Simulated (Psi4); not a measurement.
**SiNH4ClO (SMILES N[SiH](O)Cl) at OMP2/6-31G(d) (density fitting for correlation, spherical functions)**

What is the vertical ionisation energy of SiNH4ClO at OMP2/6-31G* (density fitting for correlation, spherical functions)? 

The results are computed with Psi4 1.11.

4 further runs of the same task are left out: 3 that didn't finish, 1 set aside as unsound or not needed.

## 1. The system as given

SiNH4ClO: 8 atoms, total charge 0, spin state singlet. SMILES: `N[SiH](O)Cl`. Geometry: relaxed at PBE0-D4/def2-TZVP. This is one conformer, not always the lowest.

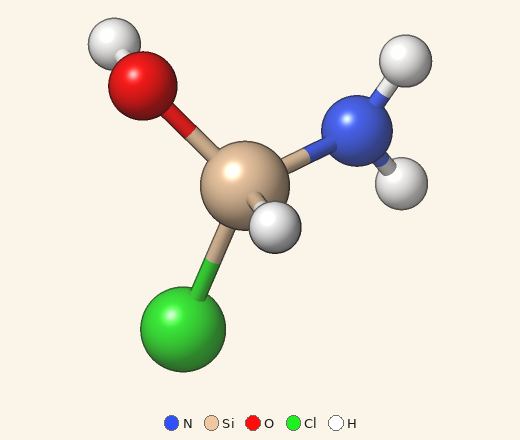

The structure, seen from a chosen angle (nitrogen blue, silicon light orange, oxygen red, chlorine green, hydrogen white).

## 2. A single-point energy at OMP2/6-31G(d) (density fitting for correlation, spherical functions)

calc.in reads:

```
memory 2200 MB

molecule geom {
  N
  Si 1 1.699958
  O 2 1.631159 1 111.16815
  Cl 2 2.057647 3 112.62392 1 -116.84752
  H 1 1.005993 2 120.73598 3 -147.44535
  H 1 1.006997 5 112.38893 2 154.29842
  H 2 1.474444 3 103.78735 1 127.15508
  H 3 0.959805 2 116.72124 7 176.43377
  symmetry c1
}

set {
  basis 6-31G*
  puream true
  e_convergence 1e-09
  d_convergence 1e-08
  scf_type pk
  num_frozen_docc 12
}

e, wfn = energy('omp2', return_wfn=True)
```

Started as:

```
psi4 calc.in calc.out -n 1
```

calc.out:

```text
[...]
  Running in c1 symmetry.
[...]
  Nuclear repulsion =  228.759090327484358
[...]
  Multiplicity = 1
[...]
  Nalpha       = 25
  Nbeta        = 25
[...]
    Number of basis functions: 72
[...]
   @RHF iter   1:  -880.02460908108515   -5.53051e-01   7.55310e-03 ADIIS/DIIS
[...]
   @RHF iter  12:  -880.16208908994452   -1.59162e-12   2.70994e-09 DIIS
[...]
    Orbital Energies [Eh]
    ---------------------
    Doubly Occupied:
       1A   -104.798957     2A    -68.834892     3A    -20.572329
       4A    -15.553872     5A    -10.541242     6A     -8.009315
       7A     -8.006925     8A     -8.006860     9A     -6.185549
      10A     -4.293344    11A     -4.292181    12A     -4.291037
      13A     -1.356030    14A     -1.158569    15A     -1.087828
      16A     -0.763284    17A     -0.683921    18A     -0.668442
      19A     -0.579595    20A     -0.577817    21A     -0.529326
      22A     -0.501478    23A     -0.461159    24A     -0.453790
      25A     -0.424547
[...]
  @RHF Final Energy:  -880.16208908994452
   => Energetics <=
    Nuclear Repulsion Energy =            228.7590903274843583
    One-Electron Energy =               -1672.5777868073437276
    Two-Electron Energy =                 563.6566073899149387
    Total Energy =                       -880.1620890899445158
[...]
 Multipole Moments:
 ------------------------------------------------------------------------------------
     Multipole            Electronic (a.u.)      Nuclear  (a.u.)        Total (a.u.)
 ------------------------------------------------------------------------------------
 L = 1.  Multiply by 2.5417464519 to convert [e a0] to [Debye]
 Dipole X            :          3.6439185           -4.0010597           -0.3571412
 Dipole Y            :          2.0740748           -2.3994612           -0.3253863
 Dipole Z            :          2.6817809           -3.7787573           -1.0969764
 Magnitude           :                                                    1.1986589
[...]
	Warning: cc_lambda option is changed to TRUE
	For this residual convergence, default PCG convergence is:     1.00e-07
[...]
	DF-MP2 Total Energy (a.u.)         :  -880.70743094916520
[...]
	DF-MP2 Total Energy (a.u.)         :  -880.71296068675019
[...]
	DF-OMP2 Total Energy (a.u.)        :  -880.71296068674928
[...]
```

Wall time 17 s (1 thread of Intel Xeon Platinum 8259CL at 2.50GHz (Skylake/Cascade Lake), shared host); peak memory 0.28 GiB.

## 3. The doublet cation, same level

run.py reads:

```python
import psi4

psi4.set_memory(2200000000)
psi4.set_num_threads(1)
psi4.set_output_file('clh4nosi.out', False)

mol = psi4.geometry("""
1 2
N     -0.749800     0.885600    -0.289000
Si     0.524400    -0.226200    -0.115300
O      0.551300    -0.861300     1.386900
Cl     0.173100    -1.641600    -1.566900
H     -1.217200     0.998000    -1.172700
H     -0.806900     1.712400     0.283000
H      1.896700     0.277200    -0.308600
H     -0.279500    -1.201200     1.726700
symmetry c1
no_reorient
no_com
""")

options = {'basis': '6-31G*', 'reference': 'uhf', 'puream': True, 'e_convergence': 1e-09, 'd_convergence': 1e-08, 'scf_type': 'pk', 'num_frozen_docc': 12, 'maxiter': 100}
psi4.set_options(options)

e_tot, wfn = psi4.energy('omp2', molecule=mol, return_wfn=True)
print('E =', round(e_tot, 9))
```

Started as:

```
python run.py
```

clh4nosi.out:

```text
[...]
  Running in c1 symmetry.
[...]
  Nuclear repulsion =  228.759091773363366
[...]
  Multiplicity = 2
[...]
  Nalpha       = 25
  Nbeta        = 24
[...]
    Number of basis functions: 72
[...]
   @UHF iter   1:  -879.63372052703130   -1.62162e-01   6.73673e-03 ADIIS/DIIS
[...]
   @UHF iter  18:  -879.82095645393508   -2.95586e-12   7.73840e-09 DIIS
[...]
   @S^2 Observed:                7.597699907E-01
[...]
    Orbital Energies [Eh]
    ---------------------
    Alpha Occupied:
       1A   -104.988699     2A    -69.065793     3A    -20.773521
       4A    -15.976583     5A    -10.729993     6A     -8.197978
       7A     -8.195351     8A     -8.195243     9A     -6.420341
      10A     -4.528066    11A     -4.526411    12A     -4.525002
      13A     -1.585137    14A     -1.549265    15A     -1.279624
      16A     -1.057380    17A     -1.047207    18A     -0.940068
      19A     -0.923726    20A     -0.794552    21A     -0.764078
      22A     -0.738352    23A     -0.691990    24A     -0.644867
      25A     -0.639500
    Alpha Virtual:
[...]
  @UHF Final Energy:  -879.82095645393508
   => Energetics <=
    Nuclear Repulsion Energy =            228.7590917733633660
    One-Electron Energy =               -1660.7515149726234540
    Two-Electron Energy =                 552.1714667453248921
    Total Energy =                       -879.8209564539350822
  UHF NO Occupations:
  HONO-2 :   23  A 1.9990000
  HONO-1 :   24  A 1.9975140
[...]
 Multipole Moments:
 ------------------------------------------------------------------------------------
     Multipole            Electronic (a.u.)      Nuclear  (a.u.)        Total (a.u.)
 ------------------------------------------------------------------------------------
 L = 1.  Multiply by 2.5417464519 to convert [e a0] to [Debye]
 Dipole X            :        -18.5370902           17.0816124           -1.4554778
 Dipole Y            :         58.4457293          -56.6517216            1.7940077
 Dipole Z            :         34.9560899          -35.2450930           -0.2890031
 Magnitude           :                                                    2.3281757
[...]
	Warning: cc_lambda option is changed to TRUE
	For this residual convergence, default PCG convergence is:     1.00e-07
[...]
	DF-SCS-MP2 Total Energy (a.u.)     :  -880.31700350397148
	DF-SOS-MP2 Total Energy (a.u.)     :  -880.31112009593494
[...]
	DF-SCS-OMP2 Total Energy (a.u.)    :  -880.32362104138929
	DF-SOS-OMP2 Total Energy (a.u.)    :  -880.27748582174490
	DF-SCS(N)-OMP2 Total Energy (a.u.) :  -880.05059302702841
[...]
	DF-OMP2 Total Energy (a.u.)        :  -880.33747702097628
[...]
```

Standard output:

```text
E = -880.337477021
```

Wall time 47 s (1 thread of Intel Xeon Platinum 8259CL at 2.50GHz (Skylake/Cascade Lake), shared host); peak memory 0.28 GiB.

## 4. What came out

Level: OMP2/6-31G* (density fitting for correlation, spherical functions), 12 core orbitals frozen.

```
                                                                  quantity          value
                                            singlet SiNH4ClO: total energy  -880.71296 Eh
                     singlet SiNH4ClO: HOMO energy (Hartree–Fock orbitals)      -11.55 eV
                     singlet SiNH4ClO: LUMO energy (Hartree–Fock orbitals)        4.81 eV
                   singlet SiNH4ClO: HOMO–LUMO gap (Hartree–Fock orbitals)       16.36 eV
            singlet SiNH4ClO: correlation energy (12 core orbitals frozen)     -550.9 mEh
                                              doublet cation: total energy  -880.33748 Eh
doublet cation: HOMO energy (Hartree–Fock orbitals) (highest over α and β)      -17.34 eV
 doublet cation: LUMO energy (Hartree–Fock orbitals) (lowest over α and β)       -7.36 eV
              doublet cation: correlation energy (12 core orbitals frozen)     -516.5 mEh
                         doublet cation: ⟨S²⟩ of the reference determinant          0.760
                        vertical ionisation energy (to the doublet cation)      10.217 eV
```

Removing an electron at fixed nuclei costs 10.22 eV (236 kcal/mol).
